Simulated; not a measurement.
# Vibrational modes of TiSe₂

A single layer of TiSe₂ with a hexagonal cell, 3.1 Å from its lowest to its highest nuclei; a = 3.466 Å in the plane. Drawn is one of the zone-centre modes. The arrows give direction and relative size of each atom's displacement. Modes computed with PBEsol by linear response (a plane-wave cutoff of 420 eV and 15 × 15 × 1 k-points).

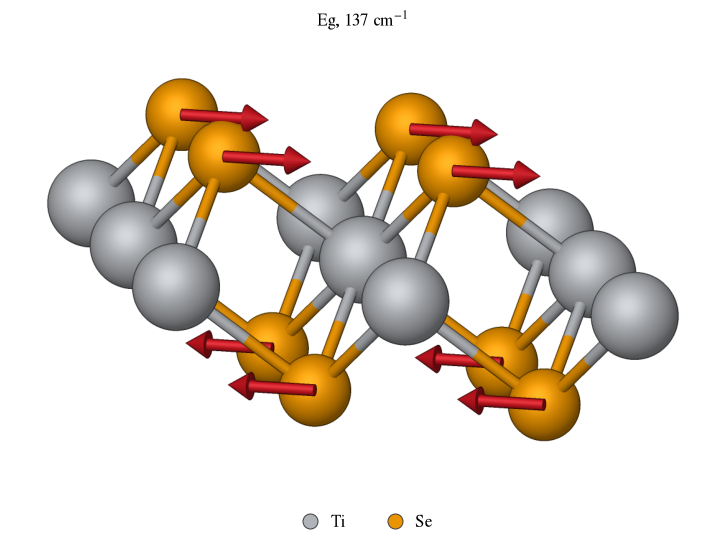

The Eg mode at 137 cm⁻¹ is twofold, so the motion can also point elsewhere; in it only Se atoms move.

The run (DFPT phonons, PBEsol, TiSe2, 3 atoms, k-mesh 15×15×1, cutoff 420 eV) took 3.6 min on 4 threads of Arm Neoverse N1, shared host.
